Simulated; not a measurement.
# (ZnSe)3(MgS)1 [001] superlattice, started as zinc blende: phonon inputs changed

Which inputs matter for the phonons of (ZnSe)3(MgS)1 [001] superlattice, started as zinc blende, and which break the run?

Method: DFT PBE, scalar-relativistic, plane waves, PAW.

The structure was built from a prototype and need not be the compound's stable phase.

## 1. The starting structure

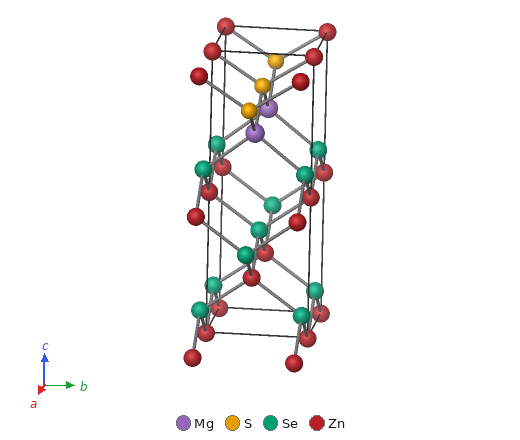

The starting structure, seen slightly off an axis (magnesium purple, sulfur orange, selenium teal, zinc red). 2×1×1 cells are drawn. Some periodic images of atoms are drawn too.

## 2. Linear response at the zone centre

The cell comes from relaxations at this level that are not shown. The zone centre is the only wavevector solved here; it holds the modes that light can see, as far as symmetry allows. The response to a homogeneous field gives the Born charges and the dielectric tensor, and its change with displacement the Raman tensors.

input.yaml

```yaml
crystal:
  lattice:
    - [2.8667440235, 2.8667440235, 0.0]
    - [-2.8566371743, 2.8566371743, 0.0]
    - [0.0, 0.0, 11.4568949959]
  atoms:
    - { symbol: Mg, position: [0.5, 0.5, 0.7605261696] }
    - { symbol: S, position: [0.0, 0.5, 0.8836130865] }
    - { symbol: Se, position: [0.5, 1.0, 0.1212651727] }
    - { symbol: Se, position: [0.0, 0.5, 0.3715375942] }
    - { symbol: Se, position: [0.5, 1.0, 0.622095918] }
    - { symbol: Zn, position: [0.0, 0.0, -0.003368416] }
    - { symbol: Zn, position: [0.5, 0.5, 0.2468361396] }
    - { symbol: Zn, position: [0.0, 0.0, 0.4974943354] }
kpoints:
  mp_grid: { grid: [8, 8, 2] }
hamiltonian:
  xc: pbe
scf:
  occupations: { method: fixed }
output:
  eigenvalues: true
phonons:
  method: dfpt
  dielectric: true
  rigid_motions: translations
  raman: true
```

Launch:

```bash
dft run input.yaml --threads 8 --pin off --max-ram 14336MiB --backend cpu --events-out ev --progress --plain --runs-dir out
```

Numbers of over 12 decimals in the logs are rounded to 6 here.

The program printed:

```text
Engine: dft, aarch64-unknown-linux-gnu
Pseudopotentials: kind: paw
Pseudopotential: Mg, paw, valence charge 10, recommended cutoff 420 eV (normal), Mg.paw
Pseudopotential: S, paw, valence charge 6, recommended cutoff 420 eV (normal), S.paw
Pseudopotential: Se, paw, valence charge 16, recommended cutoff 420 eV (normal), Se.paw
Pseudopotential: Zn, paw, valence charge 12, recommended cutoff 420 eV (normal), Zn.paw
Functional definition: PBE
  parameter kappa = 0.804
  parameter beta = 0.066725
  exchange = pbe_x(kappa = kappa, mu = beta*pi^2/3)
  correlation = pbe_c(beta = beta)
Crystal: 8 atoms, lattice volume = 187.647 Å³
Basis set: ecut = 420 eV, 3679 PW (Γ), exchange–correlation on 60×60×160 points (8 copies of the dense FFT grid, shifted against one another)
Bands: 60, of which v1, the nominal top of the filled ones, is band 50 counted from 1 (49 counted from 0)
Symmetry: 4 space group operations
k-points: 68 of 128 (irreducible under 1 space group operation, time reversal used)
Non-local potential: Mg, projectors of the file, l = 0: 3, l = 1: 2, l = 2: 1
Non-local potential: S, projectors of the file, l = 0: 2, l = 1: 2, l = 2: 2
Non-local potential: Se, projectors of the file, l = 0: 2, l = 1: 2, l = 2: 3, l = 3: 1
Non-local potential: Zn, projectors of the file, l = 0: 2, l = 1: 2, l = 2: 3, l = 3: 1
PAW form: soft (Blöchl's): semilocal exchange-correlation on the pseudo side does not see the compensation charge
PAW one-centre angular grid: Mg, 110 points (default); XC on 64 Gauss nodes
PAW one-centre angular grid: S, 110 points (default); XC on 64 Gauss nodes
PAW one-centre angular grid: Se, 590 points (default); XC on 64 Gauss nodes
PAW one-centre angular grid: Zn, 590 points (default); XC on 64 Gauss nodes
Initial density: superposition of atomic densities (neutral atoms: chi_scale 0, normalization atom), corrected by the library's trained network
Initial wavefunctions: pseudopotential atomic-orbital guess
Functional: x = pbe(κ = 0.804, μ = 0.219515), c = pbe(β = 0.066725)
SCF iter   1: F=—  HF=-29197.181495 eV  |F-HF|=—  |Δ(HF+E_count)|=         —  Δρ=7.83e-4  dr2=2.18e-3  ethr=1.77e-3  ⟨swp⟩=5.0  Hψ=13786  notcnv=0  defer=493
preconditioner: auto → Resta (q_TF=auto, 2.457 Å⁻¹)  ε∞=5.1  [insulator: Δε(μ)=1.501 eV  Ē_g=10.577 eV  n_scr=56 (ndim 8)  ℏωp=21.3 eV  f_vac=0.107  ε∞_Penn≈5.1]
SCF iter   2: F=—  HF=-29197.180522 eV  |F-HF|=—  |Δ(HF+E_count)|=   9.74e-4  Δρ=4.50e-4  dr2=6.27e-4  ethr=2.18e-6  ⟨swp⟩=2.0  Hψ=8166  notcnv=0  defer=544
SCF iter   3: F=—  HF=-29197.180537 eV  |F-HF|=—  |Δ(HF+E_count)|=   1.48e-5  Δρ=2.48e-4  dr2=8.93e-5  ethr=6.27e-7  ⟨swp⟩=2.0  Hψ=7365  notcnv=0  defer=544
SCF iter   4: F=—  HF=-29197.180506 eV  |F-HF|=—  |Δ(HF+E_count)|=   3.05e-5  Δρ=9.85e-5  dr2=2.22e-5  ethr=8.93e-8  ⟨swp⟩=2.0  Hψ=7158  notcnv=0  defer=402
SCF iter   5: F=—  HF=-29197.180513 eV  |F-HF|=—  |Δ(HF+E_count)|=   7.20e-6  Δρ=5.57e-5  dr2=8.49e-6  ethr=2.22e-8  ⟨swp⟩=2.0  Hψ=7228  notcnv=0  defer=289
SCF iter   6: F=—  HF=-29197.180518 eV  |F-HF|=—  |Δ(HF+E_count)|=   4.87e-6  Δρ=2.09e-5  dr2=1.42e-6  ethr=8.49e-9  ⟨swp⟩=2.0  Hψ=5939  notcnv=0  defer=256
SCF iter   7: F=—  HF=-29197.180520 eV  |F-HF|=—  |Δ(HF+E_count)|=   1.38e-6  Δρ=7.86e-6  dr2=1.38e-7  ethr=1.42e-9  ⟨swp⟩=2.0  Hψ=6481  notcnv=0  defer=257
SCF iter   8: F=—  HF=-29197.180520 eV  |F-HF|=—  |Δ(HF+E_count)|=   1.47e-7  Δρ=2.82e-6  dr2=1.54e-8  ethr=1.38e-10  ⟨swp⟩=2.0  Hψ=7229  notcnv=0  defer=257
SCF iter   9: F=—  HF=-29197.180520 eV  |F-HF|=—  |Δ(HF+E_count)|=   8.76e-9  Δρ=2.22e-6  dr2=7.13e-9  ethr=1.54e-11  ⟨swp⟩=2.0  Hψ=7161  notcnv=0  defer=257
SCF iter  10: F=—  HF=-29197.180520 eV  |F-HF|=—  |Δ(HF+E_count)|=   1.70e-9  Δρ=6.97e-7  dr2=9.02e-10  ethr=7.13e-12  ⟨swp⟩=2.0  Hψ=6883  notcnv=0  defer=257
[...]
SCF 1 converged in 12 iterations: F = -29197.180520 eV  dr2 = 4.92e-11
  greatest PAW one-centre occupation: 1.000 electrons in one spin orbital (limit 2), on the Mg atom at site 0 (counted from 0), in its partial waves of l = 0
DFPT response loops at Γ: preconditioner auto → Resta (q_TF=auto, 2.457 Å⁻¹)  ε∞=6.3 (no band partly filled); β = 1.00, the filter's whole step (`scf.mixing.beta` (0.50) is not read by the response loops at its default; to damp them type it under 1.00, their step now; it binds the ground state too); Broyden in place of MSR1
── the response to a field inside a basis, on 14×14×6 k-points: an SCF that follows is theirs, and a resumed run solves both again ──
Bands: 51, of which v1, the nominal top of the filled ones, is band 50 counted from 1 (49 counted from 0)
k-points: 147
Initial density: handed on by an earlier stage of this run
Initial wavefunctions: pseudopotential atomic-orbital guess (no wavefunctions were taken with the density)
Eigensolver: Dense (147 Hₖ)
[...]
preconditioner: auto → Resta (q_TF=auto, 2.457 Å⁻¹)  ε∞=7.0  [insulator: Δε(μ)=1.596 eV  Ē_g=8.690 eV  n_scr=56 (ndim 8)  ℏωp=21.3 eV  f_vac=0.105  ε∞_Penn≈7.0]
SCF iter   2: F=—  HF=-29196.921078 eV  |F-HF|=—  |Δ(HF+E_count)|=   6.18e-5  Δρ=2.28e-4  dr2=4.65e-5  ethr=2.39e-7
SCF iter   3: F=—  HF=-29196.921107 eV  |F-HF|=—  |Δ(HF+E_count)|=   2.85e-5  Δρ=1.46e-4  dr2=2.14e-5  ethr=4.65e-8
SCF iter   4: F=—  HF=-29196.921119 eV  |F-HF|=—  |Δ(HF+E_count)|=   1.21e-5  Δρ=2.52e-5  dr2=1.61e-6  ethr=2.14e-8
SCF iter   5: F=—  HF=-29196.921120 eV  |F-HF|=—  |Δ(HF+E_count)|=   8.66e-7  Δρ=1.14e-5  dr2=4.05e-7  ethr=1.61e-9
SCF iter   6: F=—  HF=-29196.921120 eV  |F-HF|=—  |Δ(HF+E_count)|=   3.06e-7  Δρ=7.06e-6  dr2=7.70e-8  ethr=4.05e-10
SCF iter   7: F=—  HF=-29196.921120 eV  |F-HF|=—  |Δ(HF+E_count)|=   2.23e-8  Δρ=3.75e-6  dr2=1.85e-8  ethr=7.70e-11
SCF iter   8: F=—  HF=-29196.921120 eV  |F-HF|=—  |Δ(HF+E_count)|=   1.29e-8  Δρ=1.27e-6  dr2=2.84e-9  ethr=1.85e-11
SCF iter   9: F=—  HF=-29196.921120 eV  |F-HF|=—  |Δ(HF+E_count)|=   4.79e-9  Δρ=3.29e-7  dr2=2.43e-10  ethr=2.84e-12
SCF iter  10: F=—  HF=-29196.921120 eV  |F-HF|=—  |Δ(HF+E_count)|=  3.35e-10  Δρ=3.12e-7  dr2=1.08e-10  ethr=1.00e-12
SCF iter  11: F=-29196.921120 eV  HF=-29196.921120 eV  |F-HF|=1.46e-11  |Δ(HF+E_count)|=  4.00e-11  Δρ=7.42e-8  dr2=1.11e-11  ethr=1.00e-12
SCF 1 converged in 11 iterations: F = -29196.921120 eV  dr2 = 1.11e-11
DFPT response loops at Γ: preconditioner auto → Resta (q_TF=auto, 2.457 Å⁻¹)  ε∞=6.1 (no band partly filled); β = 1.00, the filter's whole step (`scf.mixing.beta` (0.50) is not read by the response loops at its default; to damp them type it under 1.00, their step now; it binds the ground state too); Broyden in place of MSR1
[...]
k-point 2: bands = [... 46 lower, 4.7451, 4.9121, 5.3502, 5.5491, 7.8370, 9.0162, 9.4575, 9.6401, ... 6 higher]
  k-point 67: bands = [... 46 lower, 3.4531, 3.4977, 3.5150, 3.6050, 9.2477, 9.4445, 9.7683, 9.8410, ... 6 higher]
--- Phonons (Γ-DFPT): 16 representative perturbations + reference, on 68 of 128 k-points (Σ response iterations 64) ---
  k mesh reduced under 1 symmetry operation, with k and −k counted as one. Each operation leaves every solved perturbation unchanged. A smaller set is not considered because the run solves the response to a homogeneous field
  ASR residual: 8.959e-5 → 0.000e0 eV/Å²; symmetrization residual: 4.784e-5 eV/Å²
  ASR residual per site (eV/Å²): 4.67e-5 8.96e-5 2.98e-5 1.88e-5 3.86e-5 4.23e-5 7.88e-5 3.28e-5
  Γ frequencies (cm⁻¹): 0.00 0.00 0.00 55.48 59.17 64.61 64.86 75.44 96.41 108.19 127.53 190.43 191.22 194.18 196.11 196.85 199.00 206.81 211.93 241.27 252.44 273.15 325.77 339.90
  ε∞ (high-frequency dielectric tensor):
        6.360013     0.048237     0.000000
        0.048237     6.360013     0.000000
        0.000000     0.000000     6.132759
  ε⁰ (static dielectric tensor: ions relaxed, cell fixed):
        9.742140    -0.081422    -0.000000
       -0.081422     9.742140    -0.000000
       -0.000000    -0.000000     9.360227
  ε⁰ − ε∞ (ionic part):
        3.382127    -0.129658    -0.000000
       -0.129658     3.382127    -0.000000
       -0.000000    -0.000000     3.227468
  softest optical mode at Γ: 55.48 cm⁻¹; the repairs (sum rule, projections) moved no ω² at Γ by more than (3.70 cm⁻¹)²
  Born effective charges Z* (e; rows j = field, columns β = displacement):
    site 0:
         1.79832   -0.02000    0.00000
        -0.02000    1.79832    0.00000
         0.00000   -0.00000    2.51862
    site 1:
        -2.18782    0.24603   -0.00000
         0.24603   -2.18782    0.00000
        -0.00000    0.00000   -2.34851
    site 2:
        -2.00309   -0.02838    0.00000
        -0.02838   -2.00309    0.00000
         0.00000   -0.00000   -1.81035
    site 3:
        -2.05073    0.00338    0.00000
         0.00338   -2.05073    0.00000
         0.00000   -0.00000   -1.77982
    site 4:
        -1.94748   -0.23986   -0.00000
        -0.23986   -1.94748    0.00000
         0.00000   -0.00000   -2.19341
    site 5:
         2.17367    0.04185    0.00000
         0.04185    2.17367   -0.00000
        -0.00000   -0.00000    1.93705
    site 6:
         2.08814    0.02000    0.00000
         0.02000    2.08814    0.00000
         0.00000   -0.00000    1.79541
    site 7:
         2.12899   -0.02302    0.00000
        -0.02302    2.12899    0.00000
         0.00000   -0.00000    1.88101
  Z* charge neutrality: 3.147e-2 e pre-enforcement
  solved inside a basis spanned on kpoints, on 14×14×6 k-points transformed towards the longest dipole, which do not settle them: ε∞ is read to err by 6.4e-2, Z* by 6.0e-2 e (field_mesh: kpoints solves on kpoints); Z* is corrected for what the basis lacks
  Raman tensors (in the event stream and the table raman_tensors.tsv): an entry may err by 5.3e-1 Å², one of the second-order susceptibility by 3.1e0 pm/V (basis, points and sum rule); their sum over the sites missed zero by 7.108e-3 Å² ahead of its enforcement
  optical modes at Γ without the LO–TO term, one row a degenerate level:
      ω (cm⁻¹)  modes    IR ((D/Å)²/amu)  static Raman (Å⁴/amu)  depolarisation
         55.48      1             0.0067                 0.9583           0.750
         59.17      1             0.0042                 0.4525           0.750
         64.61      1             0.0012                 0.0061           0.750
         64.86      1             0.0104                 0.0362           0.750
         75.44      1             0.0266                 0.9690           0.750
         96.41      1             0.0462                 2.0921           0.750
        108.19      1             0.0093                 7.1650           0.036
        127.53      1             0.0057                 0.9524           0.706
        190.43      1             2.5117                 5.2563           0.084
        191.22      1             3.4241                 1.5814           0.750
        194.18      1             4.7373                 0.0545           0.750
        196.11      1             1.9553                 0.1778           0.750
        196.85      1             4.0224                 0.0997           0.750
        199.00      1             1.0226                 0.1684           0.750
        206.81      1             4.8439                 0.1948           0.264
        211.93      1             1.2295                 2.5971           0.466
        241.27      1             2.2136                 1.1659           0.750
        252.44      1             0.0442                41.2244           0.035
        273.15      1             6.4246                 9.4631           0.750
        325.77      1             5.8853                 1.9836           0.750
        339.90      1             8.3446                37.0609           0.145
  optical modes at Γ + LO–TO along q̂ = [1.0000, 0.0000, 0.0000]:
      ω (cm⁻¹)  modes    IR ((D/Å)²/amu)  static Raman (Å⁴/amu)  depolarisation
         55.51      1             0.0048                 1.0538           0.750
         59.19      1             0.0028                 0.5031           0.750
         64.61      1             0.0010                 0.0094           0.750
         64.90      1             0.0070                 0.0690           0.750
         75.54      1             0.0185                 0.8161           0.750
         96.54      1             0.0319                 1.7871           0.750
        108.19      1             0.0093                 7.1650           0.036
        127.53      1             0.0057                 0.9524           0.706
        190.43      1             2.5117                 5.2563           0.084
        192.04      1             2.7694                 1.7641           0.750
        195.21      1             1.0286                 0.2064           0.750
        196.39      1             3.4057                 0.1881           0.750
        198.73      1             0.2734                 0.0859           0.750
        206.81      1             4.8439                 0.1948           0.264
        211.93      1             1.2295                 2.5971           0.466
        217.29      1             3.6831                 7.9411           0.750
        245.73      1             1.5247                 4.7113           0.750
        252.44      1             0.0442                41.2244           0.035
        285.70      1             8.9068                37.3190           0.750
[...]
optical modes at Γ + LO–TO along q̂ = [0.0000, 1.0000, 0.0000]:
      ω (cm⁻¹)  modes    IR ((D/Å)²/amu)  static Raman (Å⁴/amu)  depolarisation
[...]
optical modes at Γ + LO–TO along q̂ = [0.0000, 0.0000, 1.0000]:
      ω (cm⁻¹)  modes    IR ((D/Å)²/amu)  static Raman (Å⁴/amu)  depolarisation
[...]
194.12      1             0.1995                 4.8946           0.080
        194.18      1             4.7373                 0.0545           0.750
        196.11      1             1.9553                 0.1778           0.750
        196.85      1             4.0224                 0.0997           0.750
        199.00      1             1.0226                 0.1684           0.750
        210.80      1             0.0409                 0.9145           0.273
        233.39      1             4.9184                35.1590           0.703
        241.27      1             2.2136                 1.1659           0.750
        252.72      1             0.1282                41.7609           0.010
        273.15      1             6.4246                 9.4631           0.750
        325.77      1             5.8853                 1.9836           0.750
        366.36      1            11.6968                42.2817           0.221
[key lines of the parts left out:]
SCF converged after 12 iterations
Free energy (F): -29197.180520 eV
Fermi energy:    5.615961 eV
```

Wall time 28 min (8 threads of Arm Neoverse V2, shared host); peak memory 5.9 GiB.

In the SCF lines HF is the Harris–Foulkes energy and dr2 the Hartree energy of the density residual, in eV; the loop may stop once dr2 is under the threshold and the program's other checks hold. Hψ counts applications of the Hamiltonian.

This step gave:

```yaml
gap_on_the_k_mesh: 1.510 eV
volume_per_atom: 23.46 Å³
sum_rule_residual_before_enforcement: 8.96e-5 eV/Å²
miss_of_the_charge_sum_rule: 0.03147 e
estimated_error_of_the_dielectric_tensor: 0.06448
estimated_error_of_the_born_charges: 0.05991 e
point_group: mm2
highest_optical_mode_at_the_zone_centre_no_lo_to_term: 339.9 cm⁻¹
lowest_optical_zone_centre_mode: 55.48 cm⁻¹
mean_high_frequency_dielectric_constant: 6.284
largest_born_charge_third_of_the_trace: -2.241 e
mean_static_dielectric_constant: 9.615
top_of_the_zone_centre_spectrum_with_the_field: 366.4 cm⁻¹
```

Without the LO-TO term. Patterns of degenerate modes are one choice out of their space. The modes at Γ (shares of kinetic energy by element, %):

| mode | frequency (cm⁻¹) | symmetry | Mg % | S % | Se % | Zn % |
| --- | --- | --- | --- | --- | --- | --- |
| 1 | 0.0 | acoustic | 5 | 7 | 48 | 40 |
| 2 | 0.0 | acoustic | 5 | 7 | 48 | 40 |
| 3 | 0.0 | acoustic | 5 | 7 | 48 | 40 |
| 4 | 55.5 | B2 | 1 | 2 | 43 | 53 |
| 5 | 59.2 | B1 | 0 | 4 | 36 | 59 |
| 6 | 64.6 | B2 | 2 | 2 | 39 | 58 |
| 7 | 64.9 | B1 | 9 | 5 | 43 | 43 |
| 8 | 75.4 | B1 | 10 | 6 | 38 | 47 |
| 9 | 96.4 | B2 | 41 | 40 | 7 | 12 |
| 10 | 108.2 | A1 | 1 | 2 | 53 | 45 |
| 11 | 127.5 | A1 | 9 | 13 | 43 | 36 |
| 12 | 190.4 | A1 | 0 | 1 | 53 | 46 |
| 13 | 191.2 | B2 | 0 | 1 | 51 | 48 |
| 14 | 194.2 | B1 | 0 | 0 | 53 | 47 |
| 15 | 196.1 | B1 | 0 | 1 | 55 | 44 |
| 16 | 196.8 | B2 | 0 | 0 | 53 | 47 |
| 17 | 199.0 | B2 | 0 | 0 | 58 | 41 |
| 18 | 206.8 | A1 | 0 | 9 | 47 | 43 |
| 19 | 211.9 | A1 | 6 | 3 | 33 | 58 |
| 20 | 241.3 | B1 | 4 | 71 | 6 | 19 |
| 21 | 252.4 | A1 | 13 | 39 | 19 | 29 |
| 22 | 273.1 | B1 | 72 | 6 | 21 | 1 |
| 23 | 325.8 | B2 | 51 | 49 | 0 | 0 |
| 24 | 339.9 | A1 | 67 | 27 | 4 | 2 |

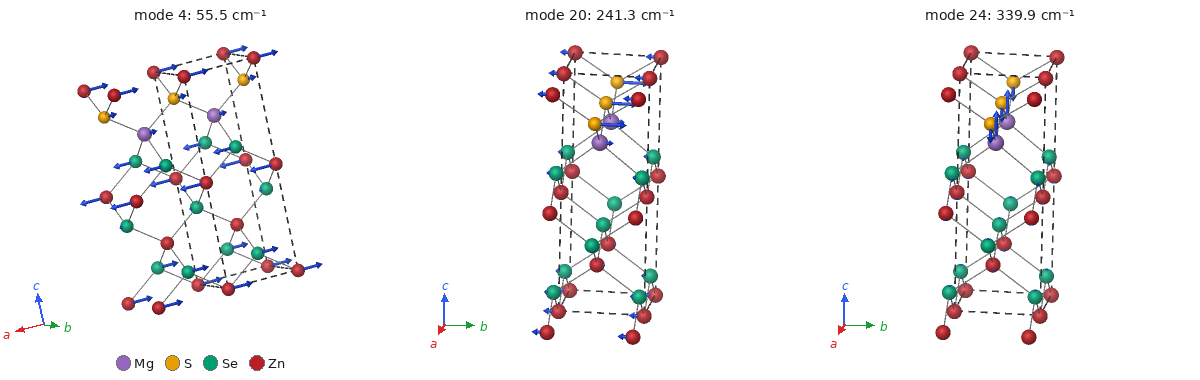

Displacement patterns of modes 4, 20 and 24 at Γ; arrows are exaggerated. 2×1×1 cells are drawn. Some periodic images of atoms are drawn too.

Before it was imposed, the acoustic sum rule was missed by 9.0e-5 eV/Å² and the charge sum rule by 0.031 e. The charge miss is large and points to the mesh or the basis. The lowest optical mode is real, 55.5 cm⁻¹.

The log warns of the k mesh: “the force constants stand on the 8×8×2 k-mesh, whose period is 9.19 times the interband length at k = (0.0000, 0.0000, 0.0000), direct gap 1.510 eV, under 14: take them and everything formed from them as unconverged”.

## 3. Test: a path without a q mesh

The change under test: a path without a q mesh. Against the base run the input also has no field response, no Raman tensors and a cap on SCF iterations.

Edit input.yaml of step 2 so:

```diff
@@ -20,2 +20,3 @@
   occupations: { method: fixed }
+  max_iter: 70
 output:
@@ -24,4 +25,2 @@
   method: dfpt
-  dielectric: true
-  rigid_motions: translations
-  raman: true
+  qpath: { path: [[0, 0, 0], [0.5, 0, 0]], npoints: 10 }
```

The program printed:

```text
Error: invalid value for `phonons.qpath`: set with method: dfpt but no qmesh — the dispersion is interpolated from the force constants that qmesh's solves give; without qmesh the run has at most the zone centre's force constants, and it interpolates nothing from them; set qmesh ([4, 4, 4], say), the mesh of wave vectors that is solved, alongside qpath
```

Elapsed: 0.02 s, on 8 threads; peak memory 0.031 GiB.

The input was rejected at the start.

The program's message: “Error: invalid value for `phonons.qpath`: set with method: dfpt but no qmesh — the dispersion is interpolated from the force constants that qmesh's solves give; without qmesh the run has at most the z …”

The fault put into the input: a path without a q mesh.

## 4. What came out

| Item | Value |
| --- | --- |
| highest optical mode at the zone centre (no LO-TO term), base | 340 cm⁻¹ |
| lowest optical zone-centre mode, base | 55.5 cm⁻¹ |

What this shows: With a path without a q mesh the run was refused at the start: a path without a q mesh. With the field response the log warns that the k mesh is coarse for the force constants too, so the frequencies may not be converged. In at least one run the field response is not settled by the k meshes in reach, so its dielectric tensor, Born charges and longitudinal modes are rough. The program warns that the Raman tensors are not converged in the k mesh, so the intensities are rough. The starting cell was built on a prototype and not taken from a measurement, so the phase need not exist. These are harmonic frequencies at zero temperature: anharmonic shifts, linewidths and thermal expansion are left out.

[Logs are printed without paths, hosts, clocks, repeated set-up lines and the standing remarks that a program may print on its own settings, such as how far it seeks lower states.]

[Hosts, paths, dates, database ids (printed as entryN), source tags and the programs' standing remarks are cut or masked in the printed files.]
